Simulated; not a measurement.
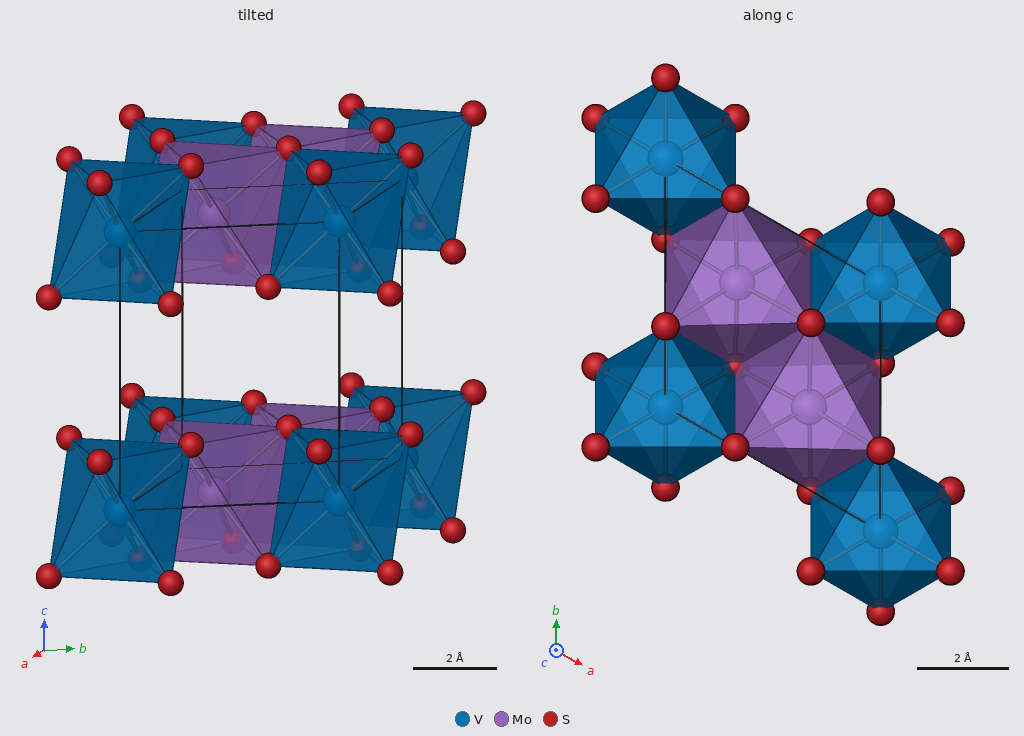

Crystal structure, polyhedral style, seen slightly off an axis and along the c axis. The lines enclose the conventional unit cell; boundary atoms appear with their images. Some atoms of the next cells are drawn as well.

VMo2S6, space group P-31m (No. 162), a = 5.512 Å, b = 5.512 Å, c = 6.931 Å, α = 90.00°, β = 90.00°, γ = 120.00°. Provenance: a structure type filled with these elements by a generator (whether the compound takes this form wasn't checked). Earlier steps of the study may have refined or changed the cell and positions. It was the input of a calculation with the program.

This one geometry was computed with an electronic-structure code (DFT, plane waves, PAW) at three levels of theory: PBE, r2SCAN and LDA.

Q: Which level gives the highest pressure at this volume, and what does that say about its equilibrium volume?

A: Highest: PBE (0.0 GPa), which points to the largest equilibrium volume. Lowest, with the smallest volume: LDA (-6.3 GPa). Levels within 0.5 GPa of each other can't be told apart.

Q: How does the band gap change with the level of theory?

A: All levels give a metal.

Q: Collect the results in a table.

A:
| level | cutoff (eV) | k-mesh of the run's cell | gap (eV) | pressure (GPa) |
| --- | --- | --- | --- | --- |
| PBE | 420 | 12×12×6 | metal | 0.0 |
| r2SCAN | 500 | 12×12×6 | metal | -1.0 |
| LDA | 420 | 12×12×6 | metal | -6.3 |

Gaps are taken on the k-mesh, the band path or extra points of each run.

Wall time of the runs with 9 atoms in the input: PBE single point, 4.9 min; LDA single point, 5.1 min; r2SCAN single point, 8.4 min. They ran on one thread of Arm Neoverse V2. Launch command: `dft run input.yaml --threads 1 --pin off --max-ram 2560MiB --backend cpu --events-out ev --progress --plain --runs-dir out`. Each time covers all that its run computed. The hosts were shared with other jobs. The program was a development build.
